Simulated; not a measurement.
**Nudged elastic band, with input and output: C2H5Si (charge −1)**

System: C2H5Si, charge −1, SMILES [CH-]=C[SiH3].
Method: RKS PBE-D4/6-31G*.

It belongs to a series of runs on one base structure; here: band between the two ends.

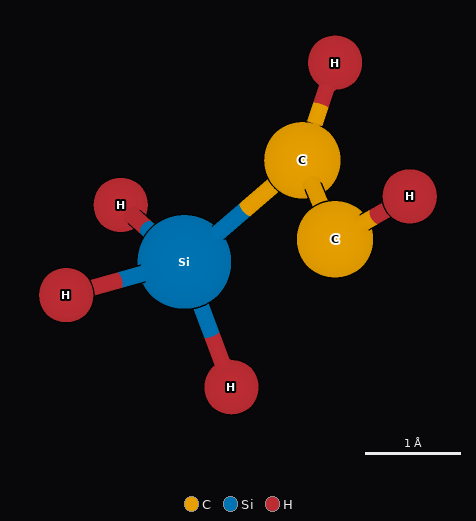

Fig. 1: The structure as given in the input (ball-and-stick view, seen at a tilt). Bond lengths as drawn: C–C 1.37 Å, C–H 1.12 to 1.14 Å, C–Si 1.84 Å and H–Si 1.52 to 1.57 Å.

The input
```yaml
crystal:
  periodic: [false, false, false]
  atoms:
    - { symbol: C, position_ang: [-0.855075, -0.221914, -1.299369] }
    - { symbol: C, position_ang: [-0.311427, 0.730108, -0.480164] }
    - { symbol: Si, position_ang: [0.489723, -0.373778, 0.748635] }
    - { symbol: H, position_ang: [-1.427339, 0.225703, -2.172344] }
    - { symbol: H, position_ang: [-0.324404, 1.851968, -0.510079] }
    - { symbol: H, position_ang: [1.25883, 0.343279, 1.911068] }
    - { symbol: H, position_ang: [1.592077, -1.283241, 0.239664] }
    - { symbol: H, position_ang: [-0.422385, -1.272115, 1.56259] }
total_charge: -1
basis:
  gaussian: { orbitals: "6-31G*" }
hamiltonian:
  xc: pbe
  dispersion: d4
neb:
  order_check: false
  images: 9
  f_tol: 0.05
  max_iterations: 60
  final_atoms:
    - { symbol: C, position_ang: [-1.39544619, 0.40292912, -0.59790757] }
    - { symbol: C, position_ang: [-0.04609042, 0.4238834, -0.82441306] }
    - { symbol: Si, position_ang: [0.51348848, -0.40174519, 0.71672126] }
    - { symbol: H, position_ang: [-1.98994493, 0.87563145, -1.44212457] }
    - { symbol: H, position_ang: [0.57392127, 0.81423124, -1.67420581] }
    - { symbol: H, position_ang: [0.21549305, 0.30849209, 2.02397057] }
    - { symbol: H, position_ang: [2.06268537, -0.58757104, 0.86875055] }
    - { symbol: H, position_ang: [0.06589338, -1.83584107, 0.92920963] }
  initial_path:
    images:
      - { positions_ang: [[-0.855075, -0.221914, -1.299369], [-0.311427, 0.730108, -0.480164], [0.489723, -0.373778, 0.748635], [-1.427339, 0.225703, -2.172344], [-0.324404, 1.851968, -0.510079], [1.25883, 0.343279, 1.911068], [1.592077, -1.283241, 0.239664], [-0.422385, -1.272115, 1.56259]] }
      - { positions_ang: [[-0.9641334, -0.17949739, -1.26773767], [-0.29732967, 0.67656061, -0.50782837], [0.50402415, -0.38344855, 0.75723644], [-1.49195375, 0.31324518, -2.1379708], [-0.19608691, 1.75750643, -0.60080024], [1.14935787, 0.36709961, 1.92718298], [1.66314288, -1.21210544, 0.30923228], [-0.36702116, -1.33935043, 1.52068639]] }
      - { positions_ang: [[-1.07319181, -0.13708078, -1.23610635], [-0.28323235, 0.62301322, -0.53549274], [0.5183253, -0.39311911, 0.76583787], [-1.5565685, 0.40078735, -2.1035976], [-0.06776982, 1.66304485, -0.69152148], [1.03988573, 0.39092022, 1.94329797], [1.73420876, -1.14096988, 0.37880055], [-0.31165732, -1.40658587, 1.47878277]] }
      - { positions_ang: [[-1.18225021, -0.09466417, -1.20447502], [-0.26913502, 0.56946584, -0.56315711], [0.53262645, -0.40278966, 0.77443931], [-1.62118326, 0.48832953, -2.06922441], [0.06054728, 1.56858328, -0.78224272], [0.9304136, 0.41474082, 1.95941295], [1.80527464, -1.06983433, 0.44836883], [-0.25629348, -1.4738213, 1.43687916]] }
      - { positions_ang: [[-1.29130862, -0.05224756, -1.17284369], [-0.25503769, 0.51591845, -0.59082148], [0.5469276, -0.41246021, 0.78304075], [-1.68579801, 0.5758717, -2.03485121], [0.18886437, 1.4741217, -0.87296396], [0.82094146, 0.43856143, 1.97552794], [1.87634052, -0.99869877, 0.51793711], [-0.20092963, -1.54105674, 1.39497554]] }
      - { positions_ang: [[-1.40036702, -0.00983096, -1.14121236], [-0.24094036, 0.46237106, -0.61848585], [0.56122875, -0.42213077, 0.79164218], [-1.75041276, 0.66341388, -2.00047801], [0.31718146, 1.37966013, -0.9636852], [0.71146933, 0.46238204, 1.99164292], [1.9474064, -0.92756321, 0.58750539], [-0.14556579, -1.60829217, 1.35307193]] }
      - { positions_ang: [[-1.39938286, 0.07272106, -1.0325514], [-0.20197038, 0.45467353, -0.65967129], [0.5516807, -0.41805365, 0.776658], [-1.79831919, 0.70585739, -1.88880732], [0.36852942, 1.26657435, -1.10578932], [0.61227407, 0.43160405, 1.99810845], [1.97046219, -0.85956478, 0.64375442], [-0.10327396, -1.65380195, 1.26829947]] }
      - { positions_ang: [[-1.39839869, 0.15527308, -0.92389045], [-0.16300039, 0.44697599, -0.70085673], [0.54213264, -0.41397654, 0.76167382], [-1.84622563, 0.74830091, -1.77713663], [0.41987738, 1.15348857, -1.24789344], [0.51307882, 0.40082606, 2.00457398], [1.99351799, -0.79156634, 0.70000345], [-0.06098212, -1.69931173, 1.18352701]] }
      - { positions_ang: [[-1.39741453, 0.23782509, -0.81522949], [-0.1240304, 0.43927846, -0.74204218], [0.53258459, -0.40989942, 0.74668963], [-1.89413206, 0.79074442, -1.66546594], [0.47122534, 1.04040279, -1.38999756], [0.41388356, 0.37004807, 2.01103951], [2.01657378, -0.72356791, 0.75625248], [-0.01869029, -1.74482151, 1.09875455]] }
      - { positions_ang: [[-1.39643036, 0.32037711, -0.70656853], [-0.08506041, 0.43158093, -0.78322762], [0.52303654, -0.4058223, 0.73170545], [-1.9420385, 0.83318794, -1.55379526], [0.52257331, 0.92731702, -1.53210169], [0.31468831, 0.33927008, 2.01750504], [2.03962958, -0.65556947, 0.81250152], [0.02360154, -1.79033129, 1.01398209]] }
      - { positions_ang: [[-1.39544619, 0.40292912, -0.59790757], [-0.04609042, 0.4238834, -0.82441306], [0.51348848, -0.40174519, 0.71672126], [-1.98994493, 0.87563145, -1.44212457], [0.57392127, 0.81423124, -1.67420581], [0.21549305, 0.30849209, 2.02397057], [2.06268537, -0.58757104, 0.86875055], [0.06589338, -1.83584107, 0.92920963]] }
```

Hardware: 1 thread of Arm Neoverse V2, 24 GiB of memory available, shared host.

Launch command:
```bash
dft run input.yaml --threads 1 --pin off --max-ram 2048MiB --backend cpu --events-out ev --progress --plain --runs-dir out
```

The program's output
```
Engine: dft, aarch64-unknown-linux-gnu
Functional definition: PBE
  parameter kappa = 0.804
  parameter beta = 0.06672455060314922
  exchange = pbe_x(kappa = kappa, mu = beta*pi^2/3)
  correlation = pbe_c(beta = beta)
756 factors; their error is unknown
mean field evaluation 1: about -10020.3316 eV, gradient 2.8e1 eV
mean field evaluation 2: about -10013.4418 eV, gradient 5.4e1 eV
mean field evaluation 4: about -10022.5075 eV, gradient 7.2e0 eV
mean field evaluation 8: about -10022.6444 eV, gradient 3.8e-2 eV
mean field evaluation 16: about -10022.5797 eV, gradient 1.3e-5 eV
mean field -10022.57970527 eV, -368.3230106203 hartree, gradient 1.3e-5 eV, S^2 0.000000; 0 other end points of the search recorded, 0 dependent functions left out
the calculation of the forces begins
reference -10022.57974028 eV, -368.3230119069 hartree; 16, 16 occupied and 43, 43 virtual orbitals, 756 factors
756 factors; their error is unknown
mean field evaluation 32: about -10022.5797 eV, gradient 1.0e-4 eV
mean field -10022.57972227 eV, -368.3230112450 hartree, gradient 2.2e-5 eV, S^2 0.000000; 0 other end points of the search recorded, 0 dependent functions left out
[... from here on the field's lines of each further geometry are left out, up to the last ...]
NEB iter   1: max|band force component| = 5.170e0 eV/Å  barrier→ = 0.4248 eV  barrier← = 0.4248 eV  Δτ_max = 0.0738 Å  (292 SCF iters)
NEB iter   2: max|band force component| = 1.287e0 eV/Å  barrier→ = 0.1201 eV  barrier← = 0.1201 eV  Δτ_max = 0.1461 Å  (263 SCF iters)
NEB iter   3: max|band force component| = 8.382e-1 eV/Å  barrier→ = 0.1524 eV  barrier← = 0.1524 eV  Δτ_max = 0.0944 Å  (259 SCF iters)
NEB iter   4: max|band force component| = 1.938e-1 eV/Å  barrier→ = 0.0953 eV  barrier← = 0.0953 eV  CI = image 5  Δτ_max = 0.0099 Å  (256 SCF iters)
NEB iter   5: max|band force component| = 6.683e-2 eV/Å  barrier→ = 0.0940 eV  barrier← = 0.0940 eV  CI = image 5  Δτ_max = 0.0096 Å  (274 SCF iters)
the calculation of the forces begins
reference -10022.56484981 eV, -368.3224646921 hartree; 16, 16 occupied and 43, 43 virtual orbitals, 756 factors
756 factors; their error is unknown
mean field evaluation 672: about -10022.1958 eV, gradient 1.2e1 eV
mean field -10022.48997876 eV, -368.3197132318 hartree, gradient 1.5e-5 eV, S^2 0.000000; 1 other end points of the search recorded, 0 dependent functions left out
the calculation of the forces begins
reference -10022.49001298 eV, -368.3197144891 hartree; 16, 16 occupied and 43, 43 virtual orbitals, 756 factors
NEB iter   6: max|band force component| = 3.505e-2 eV/Å  barrier→ = 0.0933 eV  barrier← = 0.0933 eV  CI = image 5  Δτ_max = 0.0000 Å  (490 SCF iters)
```

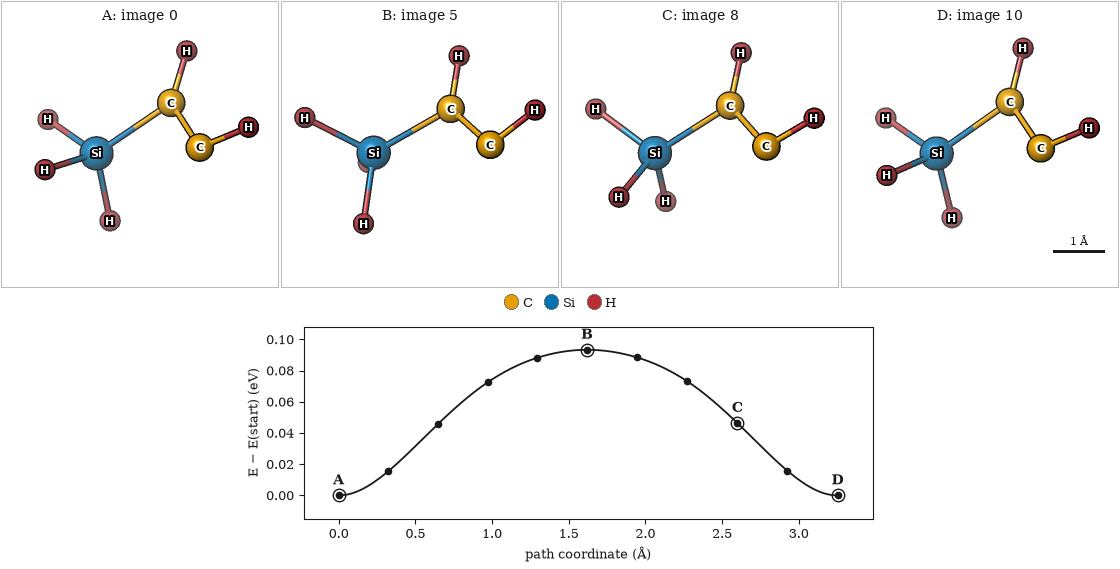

Fig. 2: Images of the last band (counted from 0; ball-and-stick, seen at a tilt) above the energy along the path; the line is a cubic interpolation that uses the forces. The highest image is number 5, 0.093 eV above the start and 0.093 eV above the end (the climbing image); start and end have the same energy. The path is 3.25 Å long. The band converged in 6 iterations.

```
Total energy: -10022.65976789 eV, -368.3259528673 hartree
Atom 0 at    -1.411601    -0.047364    -1.112549 Å, force    -0.000012    -0.009821     0.009937 eV/Å
Atom 1 at    -0.232205     0.488163    -0.636188 Å, force     0.021716     0.030771     0.005239 eV/Å
Atom 2 at     0.544344    -0.386185     0.794473 Å, force    -0.018475    -0.004630    -0.015257 eV/Å
Atom 3 at    -1.741197     0.618497    -1.981239 Å, force    -0.007430    -0.010964    -0.001518 eV/Å
Atom 4 at     0.324349     1.399293    -1.003147 Å, force    -0.001951    -0.000802    -0.005278 eV/Å
Atom 5 at     0.763853     0.441174     2.072254 Å, force     0.001455     0.000950     0.009589 eV/Å
Atom 6 at     1.971825    -0.919503     0.587712 Å, force     0.010787    -0.006444     0.002037 eV/Å
Atom 7 at    -0.219367    -1.594065     1.278685 Å, force    -0.006091     0.000940    -0.004749 eV/Å
Dipole moment:     0.598199     0.169227     0.336918 e Å
this run last wrote the band of iteration 6 to [file]
```

The last band as extended XYZ (Å, eV, eV/Å)
```
8
Properties=species:S:1:pos:R:3:forces:R:3 image=0 energy=-10022.75306
C    -0.8551   -0.2219   -1.2994   -0.0021   0.0068   0.0040
C    -0.3114    0.7301   -0.4802   -0.0020  -0.0011  -0.0071
Si    0.4897   -0.3738    0.7486    0.0002   0.0017  -0.0056
H    -1.4273    0.2257   -2.1723    0.0035  -0.0022   0.0008
H    -0.3244    1.8520   -0.5101    0.0006  -0.0063   0.0040
H     1.2588    0.3433    1.9111   -0.0022  -0.0018   0.0018
H     1.5921   -1.2832    0.2397    0.0041   0.0003  -0.0028
H    -0.4224   -1.2721    1.5626   -0.0022   0.0026   0.0048
8
Properties=species:S:1:pos:R:3:forces:R:3 image=1 energy=-10022.73751
C    -0.9831   -0.2173   -1.2972    0.0224  -0.0057  -0.0232
C    -0.3007    0.6738   -0.5102   -0.0015   0.0006   0.0090
Si    0.5044   -0.3783    0.7660    0.0085   0.0048   0.0056
H    -1.5097    0.3202   -2.1511    0.0195  -0.0221  -0.0072
H    -0.1791    1.7879   -0.5800   -0.0368   0.0294   0.0256
H     1.1671    0.3914    1.9474    0.0265  -0.0058  -0.0070
H     1.6818   -1.2285    0.3084   -0.0242  -0.0188  -0.0203
H    -0.3807   -1.3491    1.5166   -0.0143   0.0177   0.0176
8
Properties=species:S:1:pos:R:3:forces:R:3 image=2 energy=-10022.70723
C    -1.1130   -0.1973   -1.2767    0.0305  -0.0196  -0.0142
C    -0.2906    0.6200   -0.5391   -0.0144   0.0116  -0.0037
Si    0.5201   -0.3810    0.7800    0.0033   0.0018   0.0001
H    -1.5797    0.4101   -2.1206    0.0174  -0.0195  -0.0148
H    -0.0426    1.7095   -0.6670   -0.0302   0.0346   0.0403
H     1.0778    0.4239    1.9816    0.0293  -0.0014  -0.0094
H     1.7694   -1.1665    0.3823   -0.0222  -0.0249  -0.0207
H    -0.3414   -1.4186    1.4596   -0.0137   0.0174   0.0224
8
Properties=species:S:1:pos:R:3:forces:R:3 image=3 energy=-10022.68054
C    -1.2339   -0.1616   -1.2370    0.0181  -0.0265  -0.0041
C    -0.2775    0.5703   -0.5689   -0.0041   0.0271  -0.0023
Si    0.5331   -0.3826    0.7891   -0.0085  -0.0046  -0.0078
H    -1.6395    0.4897   -2.0818    0.0072  -0.0126  -0.0150
H     0.0880    1.6175   -0.7674   -0.0162   0.0222   0.0301
H     0.9833    0.4423    2.0143    0.0221   0.0025  -0.0025
H     1.8495   -1.0935    0.4545   -0.0099  -0.0192  -0.0129
H    -0.3030   -1.4819    1.3972   -0.0088   0.0112   0.0146
8
Properties=species:S:1:pos:R:3:forces:R:3 image=4 energy=-10022.66481
C    -1.3350   -0.1111   -1.1815   -0.0006  -0.0254   0.0028
C    -0.2578    0.5256   -0.6016    0.0194   0.0385   0.0082
Si    0.5416   -0.3845    0.7933   -0.0166  -0.0087  -0.0129
H    -1.6938    0.5590   -2.0343   -0.0010  -0.0094  -0.0115
H     0.2114    1.5136   -0.8794   -0.0090   0.0078   0.0092
H     0.8785    0.4478    2.0447    0.0121   0.0029   0.0064
H     1.9182   -1.0105    0.5232    0.0015  -0.0117  -0.0051
H    -0.2631   -1.5400    1.3357   -0.0059   0.0059   0.0030
8
Properties=species:S:1:pos:R:3:forces:R:3 image=5 energy=-10022.65973
C    -1.4116   -0.0474   -1.1125    0.0000  -0.0098   0.0099
C    -0.2322    0.4882   -0.6362    0.0217   0.0308   0.0052
Si    0.5443   -0.3862    0.7945   -0.0185  -0.0046  -0.0153
H    -1.7412    0.6185   -1.9812   -0.0074  -0.0110  -0.0015
H     0.3243    1.3993   -1.0031   -0.0020  -0.0008  -0.0053
H     0.7639    0.4412    2.0723    0.0015   0.0009   0.0096
H     1.9718   -0.9195    0.5877    0.0108  -0.0064   0.0020
H    -0.2194   -1.5941    1.2787   -0.0061   0.0009  -0.0047
8
Properties=species:S:1:pos:R:3:forces:R:3 image=6 energy=-10022.66464
C    -1.4643    0.0361   -1.0154   -0.0129  -0.0014   0.0129
C    -0.2007    0.4677   -0.6700    0.0228   0.0082  -0.0011
Si    0.5464   -0.3899    0.7860   -0.0060  -0.0018  -0.0073
H    -1.8010    0.6730   -1.9020   -0.0074   0.0048   0.0025
H     0.4210    1.2845   -1.1387    0.0043  -0.0109  -0.0116
H     0.6578    0.4133    2.0913   -0.0112   0.0005   0.0041
H     2.0127   -0.8387    0.6357    0.0072   0.0049   0.0077
H    -0.1717   -1.6460    1.2131    0.0032  -0.0044  -0.0072
8
Properties=species:S:1:pos:R:3:forces:R:3 image=7 energy=-10022.67995
C    -1.4888    0.1284   -0.9117   -0.0101   0.0110   0.0286
C    -0.1652    0.4493   -0.7072    0.0034   0.0021  -0.0150
Si    0.5449   -0.3964    0.7726    0.0003   0.0025  -0.0044
H    -1.8582    0.7313   -1.8074   -0.0080   0.0126   0.0074
H     0.4933    1.1665   -1.2747    0.0212  -0.0292  -0.0190
H     0.5462    0.3875    2.0906   -0.0257  -0.0046   0.0025
H     2.0422   -0.7670    0.6870    0.0061   0.0181   0.0111
H    -0.1145   -1.6997    1.1508    0.0127  -0.0125  -0.0111
8
Properties=species:S:1:pos:R:3:forces:R:3 image=8 energy=-10022.70668
C    -1.4845    0.2270   -0.8020   -0.0091   0.0321   0.0207
C    -0.1281    0.4385   -0.7439   -0.0028  -0.0124  -0.0040
Si    0.5371   -0.4015    0.7563    0.0081   0.0029   0.0026
H    -1.9094    0.7835   -1.7016   -0.0112   0.0125   0.0248
H     0.5451    1.0456   -1.4094    0.0279  -0.0334  -0.0445
H     0.4336    0.3603    2.0773   -0.0404  -0.0060   0.0010
H     2.0580   -0.7011    0.7371    0.0099   0.0242   0.0178
H    -0.0518   -1.7522    1.0861    0.0176  -0.0199  -0.0185
8
Properties=species:S:1:pos:R:3:forces:R:3 image=9 energy=-10022.73732
C    -1.4508    0.3209   -0.6944   -0.0095   0.0336   0.0081
C    -0.0874    0.4318   -0.7825    0.0054  -0.0116   0.0036
Si    0.5258   -0.4037    0.7370    0.0128   0.0003   0.0065
H    -1.9551    0.8301   -1.5787   -0.0071   0.0085   0.0304
H     0.5727    0.9283   -1.5430    0.0137  -0.0296  -0.0441
H     0.3220    0.3346    2.0530   -0.0372  -0.0053  -0.0045
H     2.0642   -0.6433    0.7955    0.0072   0.0193   0.0200
H     0.0086   -1.7985    1.0130    0.0149  -0.0151  -0.0200
8
Properties=species:S:1:pos:R:3:forces:R:3 image=10 energy=-10022.75308
C    -1.3954    0.4029   -0.5979    0.0011   0.0004  -0.0008
C    -0.0461    0.4239   -0.8244   -0.0009  -0.0007   0.0028
Si    0.5135   -0.4017    0.7167    0.0013  -0.0018   0.0019
H    -1.9899    0.8756   -1.4421    0.0000  -0.0003   0.0000
H     0.5739    0.8142   -1.6742    0.0003   0.0010  -0.0019
H     0.2155    0.3085    2.0240   -0.0004  -0.0003  -0.0011
H     2.0627   -0.5876    0.8688   -0.0006   0.0008  -0.0010
H     0.0659   -1.8358    0.9292   -0.0008   0.0009   0.0000
```

Results in brief

| quantity | value |
| --- | --- |
| outcome | converged |
| highest image above the start | 0.093 eV |
| highest image above the end | 0.093 eV |
| wall time | 79 s |
| peak memory | 0.11 GiB |

Whether the highest image is a saddle point, and of what order, was not checked.
